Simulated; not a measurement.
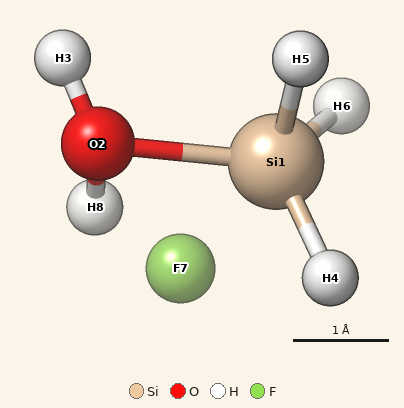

**Figure 1.** The input geometry (ball-and-stick view, seen at a tilt; atoms are numbered from 1 in the order of the input).

# Molecular dynamics of SiH5OF (part 1 of 3)

The run: molecular dynamics of SiH5OF. Method and program: RKS BLYP-D4/def2-SVP.

It belongs to a series of runs on one base structure; here: dynamics from the highest image of the converged band. Figures and captions count atoms from 1; the log counts them from 0 in places.

### The input
```yaml
crystal:
  periodic: [false, false, false]
  atoms:
    - { symbol: Si, position_ang: [0.080809, -0.164012, -0.028134] }
    - { symbol: O, position_ang: [0.074879, -0.062581, 1.870208] }
    - { symbol: H, position_ang: [-0.7939, 0.007205, 2.314154] }
    - { symbol: H, position_ang: [1.357221, 0.297241, -0.647381] }
    - { symbol: H, position_ang: [-0.805951, 1.072129, -0.100052] }
    - { symbol: H, position_ang: [-0.760732, -1.162918, -0.763296] }
    - { symbol: F, position_ang: [1.023266, -1.699568, 0.763128] }
    - { symbol: H, position_ang: [0.565308, -1.073095, 1.768272] }
basis:
  gaussian: { orbitals: def2-SVP }
hamiltonian:
  xc: blyp
  dispersion: d4
md:
  timestep: 0.5
  n_steps: 200
  ensemble: nve
  temperature: 300.0
  initial_velocities: maxwell_boltzmann
  seed: 3320
```

Launched with:
```bash
dft run input.yaml --threads 1 --pin off --max-ram 2048MiB --backend cpu --events-out ev --progress --plain --runs-dir out
```

### What the program printed
```
Engine: dft, aarch64-unknown-linux-gnu
Functional definition: BLYP
  parameter beta = 0.0042
  parameter a = 0.04918
  parameter b = 0.132
  parameter c = 0.2533
  parameter d = 0.349
  exchange = b88_x(beta = beta)
  correlation = lyp_c(a = a, b = b, c = c, d = d)
777 factors; their error is unknown
mean field evaluation 1: about -12710.4964 eV, gradient 5.5e1 eV
mean field evaluation 2: about -12697.1151 eV, gradient 1.0e2 eV
mean field evaluation 4: about -12715.6443 eV, gradient 7.3e0 eV
mean field evaluation 8: about -12715.7264 eV, gradient 3.6e-2 eV
mean field evaluation 16: about -12715.6778 eV, gradient 2.3e-5 eV
mean field -12715.67776358 eV, -467.2925388157 hartree, gradient 2.3e-5 eV, S^2 0.000000; 0 other end points of the search recorded, 0 dependent functions left out
the calculation of the forces begins
reference -12715.67805337 eV, -467.2925494651 hartree; 18, 18 occupied and 53, 53 virtual orbitals, 777 factors
md step     0: t =     0.00 fs  T =   300.0 K  F+E_penalty+E_count = -12715.90900785 eV  E_kin = 0.232668 eV  conserved = -12715.67633985 eV  (25 SCF iters)
these checks for a lower state are left out or cut short: starts, cluster_reference, orbital_swaps, neighbouring_geometries, increment
777 factors; their error is unknown
mean field -12715.67524303 eV, -467.2924461870 hartree, gradient 1.7e-5 eV, S^2 0.000000; 0 other end points of the search recorded, 0 dependent functions left out
the calculation of the forces begins
reference -12715.67553264 eV, -467.2924568302 hartree; 18, 18 occupied and 53, 53 virtual orbitals, 777 factors
md step     1: t =     0.50 fs  T =   297.0 K  F+E_penalty+E_count = -12715.90666480 eV  E_kin = 0.230342 eV  conserved = -12715.67632269 eV  (29 SCF iters, 3 dispersion substeps)
[... from here on the SCF iterations and repeated set-up lines of each step are left out, up to the last step ...]
md step     2: t =     1.00 fs  T =   288.4 K  F+E_penalty+E_count = -12715.89996049 eV  E_kin = 0.223693 eV  conserved = -12715.67626713 eV  (29 SCF iters, 3 dispersion substeps)
md step     3: t =     1.50 fs  T =   275.4 K  F+E_penalty+E_count = -12715.88979392 eV  E_kin = 0.213604 eV  conserved = -12715.67618957 eV  (29 SCF iters, 3 dispersion substeps)
md step     4: t =     2.00 fs  T =   259.5 K  F+E_penalty+E_count = -12715.87739973 eV  E_kin = 0.201288 eV  conserved = -12715.67611216 eV  (29 SCF iters, 3 dispersion substeps)
md step     5: t =     2.50 fs  T =   242.4 K  F+E_penalty+E_count = -12715.86401462 eV  E_kin = 0.187963 eV  conserved = -12715.67605175 eV  (29 SCF iters, 3 dispersion substeps)
md step     6: t =     3.00 fs  T =   225.1 K  F+E_penalty+E_count = -12715.85060515 eV  E_kin = 0.174587 eV  conserved = -12715.67601771 eV  (29 SCF iters, 3 dispersion substeps)
md step     7: t =     3.50 fs  T =   208.5 K  F+E_penalty+E_count = -12715.83771847 eV  E_kin = 0.161709 eV  conserved = -12715.67600977 eV  (29 SCF iters, 3 dispersion substeps)
md step     8: t =     4.00 fs  T =   192.7 K  F+E_penalty+E_count = -12715.82548810 eV  E_kin = 0.149469 eV  conserved = -12715.67601879 eV  (28 SCF iters, 3 dispersion substeps)
md step     9: t =     4.50 fs  T =   177.6 K  F+E_penalty+E_count = -12715.81378069 eV  E_kin = 0.137751 eV  conserved = -12715.67602999 eV  (29 SCF iters, 3 dispersion substeps)
md step    10: t =     5.00 fs  T =   163.0 K  F+E_penalty+E_count = -12715.80242632 eV  E_kin = 0.126397 eV  conserved = -12715.67602960 eV  (29 SCF iters, 3 dispersion substeps)
md step    11: t =     5.50 fs  T =   148.8 K  F+E_penalty+E_count = -12715.79143305 eV  E_kin = 0.115421 eV  conserved = -12715.67601174 eV  (29 SCF iters, 3 dispersion substeps)
md step    12: t =     6.00 fs  T =   135.5 K  F+E_penalty+E_count = -12715.78107776 eV  E_kin = 0.105096 eV  conserved = -12715.67598208 eV  (29 SCF iters, 3 dispersion substeps)
md step    13: t =     6.50 fs  T =   123.6 K  F+E_penalty+E_count = -12715.77181326 eV  E_kin = 0.095857 eV  conserved = -12715.67595655 eV  (28 SCF iters, 3 dispersion substeps)
md step    14: t =     7.00 fs  T =   113.6 K  F+E_penalty+E_count = -12715.76402847 eV  E_kin = 0.088077 eV  conserved = -12715.67595150 eV  (29 SCF iters, 3 dispersion substeps)
md step    15: t =     7.50 fs  T =   105.5 K  F+E_penalty+E_count = -12715.75780653 eV  E_kin = 0.081836 eV  conserved = -12715.67597092 eV  (29 SCF iters, 3 dispersion substeps)
md step    16: t =     8.00 fs  T =    99.1 K  F+E_penalty+E_count = -12715.75285278 eV  E_kin = 0.076849 eV  conserved = -12715.67600415 eV  (28 SCF iters, 3 dispersion substeps)
md step    17: t =     8.50 fs  T =    93.6 K  F+E_penalty+E_count = -12715.74865664 eV  E_kin = 0.072625 eV  conserved = -12715.67603139 eV  (26 SCF iters, 3 dispersion substeps)
md step    18: t =     9.00 fs  T =    88.7 K  F+E_penalty+E_count = -12715.74480392 eV  E_kin = 0.068770 eV  conserved = -12715.67603348 eV  (29 SCF iters, 3 dispersion substeps)
md step    19: t =     9.50 fs  T =    84.1 K  F+E_penalty+E_count = -12715.74126627 eV  E_kin = 0.065263 eV  conserved = -12715.67600352 eV  (29 SCF iters, 3 dispersion substeps)
md step    20: t =    10.00 fs  T =    80.7 K  F+E_penalty+E_count = -12715.73850902 eV  E_kin = 0.062560 eV  conserved = -12715.67594907 eV  (28 SCF iters, 3 dispersion substeps)
md step    21: t =    10.50 fs  T =    79.3 K  F+E_penalty+E_count = -12715.73737489 eV  E_kin = 0.061486 eV  conserved = -12715.67588872 eV  (28 SCF iters, 3 dispersion substeps)
md step    22: t =    11.00 fs  T =    81.2 K  F+E_penalty+E_count = -12715.73880241 eV  E_kin = 0.062959 eV  conserved = -12715.67584322 eV  (28 SCF iters, 3 dispersion substeps)
md step    23: t =    11.50 fs  T =    87.3 K  F+E_penalty+E_count = -12715.74349916 eV  E_kin = 0.067670 eV  conserved = -12715.67582919 eV  (29 SCF iters, 3 dispersion substeps)
md step    24: t =    12.00 fs  T =    97.8 K  F+E_penalty+E_count = -12715.75168014 eV  E_kin = 0.075826 eV  conserved = -12715.67585396 eV  (29 SCF iters, 3 dispersion substeps)
md step    25: t =    12.50 fs  T =   112.2 K  F+E_penalty+E_count = -12715.76295221 eV  E_kin = 0.087038 eV  conserved = -12715.67591374 eV  (28 SCF iters, 3 dispersion substeps)
md step    26: t =    13.00 fs  T =   129.4 K  F+E_penalty+E_count = -12715.77637636 eV  E_kin = 0.100382 eV  conserved = -12715.67599417 eV  (28 SCF iters, 3 dispersion substeps)
md step    27: t =    13.50 fs  T =   147.8 K  F+E_penalty+E_count = -12715.79069312 eV  E_kin = 0.114618 eV  conserved = -12715.67607490 eV  (28 SCF iters, 3 dispersion substeps)
md step    28: t =    14.00 fs  T =   165.7 K  F+E_penalty+E_count = -12715.80464252 eV  E_kin = 0.128506 eV  conserved = -12715.67613610 eV  (29 SCF iters, 3 dispersion substeps)
md step    29: t =    14.50 fs  T =   181.9 K  F+E_penalty+E_count = -12715.81727131 eV  E_kin = 0.141105 eV  conserved = -12715.67616649 eV  (28 SCF iters, 3 dispersion substeps)
md step    30: t =    15.00 fs  T =   195.9 K  F+E_penalty+E_count = -12715.82810506 eV  E_kin = 0.151936 eV  conserved = -12715.67616865 eV  (29 SCF iters, 3 dispersion substeps)
md step    31: t =    15.50 fs  T =   207.5 K  F+E_penalty+E_count = -12715.83710668 eV  E_kin = 0.160949 eV  conserved = -12715.67615814 eV  (29 SCF iters, 3 dispersion substeps)
md step    32: t =    16.00 fs  T =   217.0 K  F+E_penalty+E_count = -12715.84444280 eV  E_kin = 0.168289 eV  conserved = -12715.67615415 eV  (29 SCF iters, 3 dispersion substeps)
md step    33: t =    16.50 fs  T =   224.4 K  F+E_penalty+E_count = -12715.85019535 eV  E_kin = 0.174029 eV  conserved = -12715.67616682 eV  (29 SCF iters, 3 dispersion substeps)
md step    34: t =    17.00 fs  T =   229.5 K  F+E_penalty+E_count = -12715.85420187 eV  E_kin = 0.178010 eV  conserved = -12715.67619222 eV  (28 SCF iters, 3 dispersion substeps)
md step    35: t =    17.50 fs  T =   232.0 K  F+E_penalty+E_count = -12715.85612273 eV  E_kin = 0.179909 eV  conserved = -12715.67621367 eV  (28 SCF iters, 3 dispersion substeps)
md step    36: t =    18.00 fs  T =   231.4 K  F+E_penalty+E_count = -12715.85569585 eV  E_kin = 0.179483 eV  conserved = -12715.67621261 eV  (27 SCF iters, 3 dispersion substeps)
md step    37: t =    18.50 fs  T =   228.0 K  F+E_penalty+E_count = -12715.85301755 eV  E_kin = 0.176838 eV  conserved = -12715.67617947 eV  (28 SCF iters, 3 dispersion substeps)
md step    38: t =    19.00 fs  T =   222.5 K  F+E_penalty+E_count = -12715.84868708 eV  E_kin = 0.172570 eV  conserved = -12715.67611727 eV  (27 SCF iters, 3 dispersion substeps)
md step    39: t =    19.50 fs  T =   216.2 K  F+E_penalty+E_count = -12715.84374792 eV  E_kin = 0.167706 eV  conserved = -12715.67604227 eV  (28 SCF iters, 3 dispersion substeps)
md step    40: t =    20.00 fs  T =   210.8 K  F+E_penalty+E_count = -12715.83944465 eV  E_kin = 0.163471 eV  conserved = -12715.67597414 eV  (27 SCF iters, 3 dispersion substeps)
md step    41: t =    20.50 fs  T =   207.5 K  F+E_penalty+E_count = -12715.83689854 eV  E_kin = 0.160966 eV  conserved = -12715.67593257 eV  (28 SCF iters, 3 dispersion substeps)
md step    42: t =    21.00 fs  T =   207.4 K  F+E_penalty+E_count = -12715.83679344 eV  E_kin = 0.160862 eV  conserved = -12715.67593105 eV  (27 SCF iters, 3 dispersion substeps)
md step    43: t =    21.50 fs  T =   210.4 K  F+E_penalty+E_count = -12715.83916738 eV  E_kin = 0.163196 eV  conserved = -12715.67597157 eV  (27 SCF iters, 3 dispersion substeps)
md step    44: t =    22.00 fs  T =   215.8 K  F+E_penalty+E_count = -12715.84338473 eV  E_kin = 0.167340 eV  conserved = -12715.67604439 eV  (28 SCF iters, 3 dispersion substeps)
md step    45: t =    22.50 fs  T =   222.0 K  F+E_penalty+E_count = -12715.84831441 eV  E_kin = 0.172190 eV  conserved = -12715.67612469 eV  (28 SCF iters, 3 dispersion substeps)
md step    46: t =    23.00 fs  T =   227.6 K  F+E_penalty+E_count = -12715.85270137 eV  E_kin = 0.176516 eV  conserved = -12715.67618576 eV  (27 SCF iters, 3 dispersion substeps)
md step    47: t =    23.50 fs  T =   231.3 K  F+E_penalty+E_count = -12715.85559610 eV  E_kin = 0.179390 eV  conserved = -12715.67620614 eV  (27 SCF iters, 3 dispersion substeps)
md step    48: t =    24.00 fs  T =   232.7 K  F+E_penalty+E_count = -12715.85668608 eV  E_kin = 0.180506 eV  conserved = -12715.67617990 eV  (28 SCF iters, 3 dispersion substeps)
md step    49: t =    24.50 fs  T =   232.4 K  F+E_penalty+E_count = -12715.85637790 eV  E_kin = 0.180256 eV  conserved = -12715.67612167 eV  (28 SCF iters, 3 dispersion substeps)
md step    50: t =    25.00 fs  T =   231.5 K  F+E_penalty+E_count = -12715.85558722 eV  E_kin = 0.179532 eV  conserved = -12715.67605505 eV  (27 SCF iters, 3 dispersion substeps)
md step    51: t =    25.50 fs  T =   231.3 K  F+E_penalty+E_count = -12715.85536723 eV  E_kin = 0.179365 eV  conserved = -12715.67600261 eV  (27 SCF iters, 3 dispersion substeps)
md step    52: t =    26.00 fs  T =   232.9 K  F+E_penalty+E_count = -12715.85656365 eV  E_kin = 0.180590 eV  conserved = -12715.67597378 eV  (28 SCF iters, 3 dispersion substeps)
md step    53: t =    26.50 fs  T =   236.8 K  F+E_penalty+E_count = -12715.85965605 eV  E_kin = 0.183690 eV  conserved = -12715.67596600 eV  (28 SCF iters, 3 dispersion substeps)
md step    54: t =    27.00 fs  T =   243.5 K  F+E_penalty+E_count = -12715.86478937 eV  E_kin = 0.188819 eV  conserved = -12715.67597024 eV  (28 SCF iters, 3 dispersion substeps)
md step    55: t =    27.50 fs  T =   252.6 K  F+E_penalty+E_count = -12715.87189914 eV  E_kin = 0.195917 eV  conserved = -12715.67598200 eV  (28 SCF iters, 3 dispersion substeps)
md step    56: t =    28.00 fs  T =   264.1 K  F+E_penalty+E_count = -12715.88080333 eV  E_kin = 0.204804 eV  conserved = -12715.67599926 eV  (26 SCF iters, 3 dispersion substeps)
md step    57: t =    28.50 fs  T =   277.5 K  F+E_penalty+E_count = -12715.89123593 eV  E_kin = 0.215214 eV  conserved = -12715.67602224 eV  (29 SCF iters, 3 dispersion substeps)
md step    58: t =    29.00 fs  T =   292.4 K  F+E_penalty+E_count = -12715.90284905 eV  E_kin = 0.226800 eV  conserved = -12715.67604933 eV  (29 SCF iters, 3 dispersion substeps)
md step    59: t =    29.50 fs  T =   308.4 K  F+E_penalty+E_count = -12715.91523892 eV  E_kin = 0.239163 eV  conserved = -12715.67607599 eV  (28 SCF iters, 3 dispersion substeps)
md step    60: t =    30.00 fs  T =   324.8 K  F+E_penalty+E_count = -12715.92800615 eV  E_kin = 0.251908 eV  conserved = -12715.67609803 eV  (29 SCF iters, 3 dispersion substeps)
md step    61: t =    30.50 fs  T =   341.3 K  F+E_penalty+E_count = -12715.94080559 eV  E_kin = 0.264689 eV  conserved = -12715.67611654 eV  (29 SCF iters, 3 dispersion substeps)
md step    62: t =    31.00 fs  T =   357.4 K  F+E_penalty+E_count = -12715.95332762 eV  E_kin = 0.277190 eV  conserved = -12715.67613741 eV  (28 SCF iters, 3 dispersion substeps)
md step    63: t =    31.50 fs  T =   372.7 K  F+E_penalty+E_count = -12715.96521330 eV  E_kin = 0.289047 eV  conserved = -12715.67616607 eV  (29 SCF iters, 3 dispersion substeps)
md step    64: t =    32.00 fs  T =   386.5 K  F+E_penalty+E_count = -12715.97598412 eV  E_kin = 0.299784 eV  conserved = -12715.67619995 eV  (28 SCF iters, 3 dispersion substeps)
md step    65: t =    32.50 fs  T =   398.2 K  F+E_penalty+E_count = -12715.98509238 eV  E_kin = 0.308865 eV  conserved = -12715.67622715 eV  (27 SCF iters, 3 dispersion substeps)
md step    66: t =    33.00 fs  T =   407.3 K  F+E_penalty+E_count = -12715.99210832 eV  E_kin = 0.315876 eV  conserved = -12715.67623274 eV  (29 SCF iters, 3 dispersion substeps)
md step    67: t =    33.50 fs  T =   413.5 K  F+E_penalty+E_count = -12715.99693253 eV  E_kin = 0.320720 eV  conserved = -12715.67621242 eV  (29 SCF iters, 3 dispersion substeps)
md step    68: t =    34.00 fs  T =   417.4 K  F+E_penalty+E_count = -12715.99986276 eV  E_kin = 0.323687 eV  conserved = -12715.67617547 eV  (29 SCF iters, 3 dispersion substeps)
md step    69: t =    34.50 fs  T =   419.5 K  F+E_penalty+E_count = -12716.00146348 eV  E_kin = 0.325328 eV  conserved = -12715.67613589 eV  (29 SCF iters, 3 dispersion substeps)
md step    70: t =    35.00 fs  T =   420.7 K  F+E_penalty+E_count = -12716.00235249 eV  E_kin = 0.326250 eV  conserved = -12715.67610251 eV  (28 SCF iters, 3 dispersion substeps)
md step    71: t =    35.50 fs  T =   421.6 K  F+E_penalty+E_count = -12716.00306852 eV  E_kin = 0.326995 eV  conserved = -12715.67607362 eV  (28 SCF iters, 3 dispersion substeps)
md step    72: t =    36.00 fs  T =   423.0 K  F+E_penalty+E_count = -12716.00409199 eV  E_kin = 0.328049 eV  conserved = -12715.67604264 eV  (29 SCF iters, 3 dispersion substeps)
md step    73: t =    36.50 fs  T =   425.4 K  F+E_penalty+E_count = -12716.00593924 eV  E_kin = 0.329934 eV  conserved = -12715.67600499 eV  (28 SCF iters, 3 dispersion substeps)
md step    74: t =    37.00 fs  T =   429.7 K  F+E_penalty+E_count = -12716.00921004 eV  E_kin = 0.333243 eV  conserved = -12715.67596714 eV  (29 SCF iters, 3 dispersion substeps)
md step    75: t =    37.50 fs  T =   436.5 K  F+E_penalty+E_count = -12716.01450913 eV  E_kin = 0.338570 eV  conserved = -12715.67593867 eV  (25 SCF iters, 3 dispersion substeps)
md step    76: t =    38.00 fs  T =   446.6 K  F+E_penalty+E_count = -12716.02230012 eV  E_kin = 0.346372 eV  conserved = -12715.67592773 eV  (28 SCF iters, 3 dispersion substeps)
md step    77: t =    38.50 fs  T =   460.1 K  F+E_penalty+E_count = -12716.03277794 eV  E_kin = 0.356841 eV  conserved = -12715.67593658 eV  (29 SCF iters, 3 dispersion substeps)
md step    78: t =    39.00 fs  T =   476.9 K  F+E_penalty+E_count = -12716.04583234 eV  E_kin = 0.369872 eV  conserved = -12715.67596081 eV  (28 SCF iters, 3 dispersion substeps)
md step    79: t =    39.50 fs  T =   496.6 K  F+E_penalty+E_count = -12716.06110850 eV  E_kin = 0.385116 eV  conserved = -12715.67599290 eV  (27 SCF iters, 3 dispersion substeps)
md step    80: t =    40.00 fs  T =   518.4 K  F+E_penalty+E_count = -12716.07811272 eV  E_kin = 0.402084 eV  conserved = -12715.67602839 eV  (28 SCF iters, 3 dispersion substeps)
md step    81: t =    40.50 fs  T =   541.8 K  F+E_penalty+E_count = -12716.09629555 eV  E_kin = 0.420232 eV  conserved = -12715.67606386 eV  (29 SCF iters, 3 dispersion substeps)
md step    82: t =    41.00 fs  T =   566.1 K  F+E_penalty+E_count = -12716.11510818 eV  E_kin = 0.439012 eV  conserved = -12715.67609601 eV  (29 SCF iters, 3 dispersion substeps)
md step    83: t =    41.50 fs  T =   590.5 K  F+E_penalty+E_count = -12716.13406078 eV  E_kin = 0.457941 eV  conserved = -12715.67611994 eV  (29 SCF iters, 3 dispersion substeps)
md step    84: t =    42.00 fs  T =   614.6 K  F+E_penalty+E_count = -12716.15280130 eV  E_kin = 0.476669 eV  conserved = -12715.67613245 eV  (29 SCF iters, 3 dispersion substeps)
md step    85: t =    42.50 fs  T =   638.3 K  F+E_penalty+E_count = -12716.17115650 eV  E_kin = 0.495017 eV  conserved = -12715.67613952 eV  (29 SCF iters, 3 dispersion substeps)
md step    86: t =    43.00 fs  T =   661.3 K  F+E_penalty+E_count = -12716.18903997 eV  E_kin = 0.512886 eV  conserved = -12715.67615415 eV  (28 SCF iters, 3 dispersion substeps)
md step    87: t =    43.50 fs  T =   683.5 K  F+E_penalty+E_count = -12716.20624532 eV  E_kin = 0.530057 eV  conserved = -12715.67618824 eV  (28 SCF iters, 3 dispersion substeps)
```

Run time: the BLYP-D4/def2-SVP dynamics run behind this (8 atoms in its input) needed 4.5 min of wall time on one thread of Arm Neoverse V2, with a peak memory of 0.11 GiB. The host was shared, so the time is rough. The program was a development build.
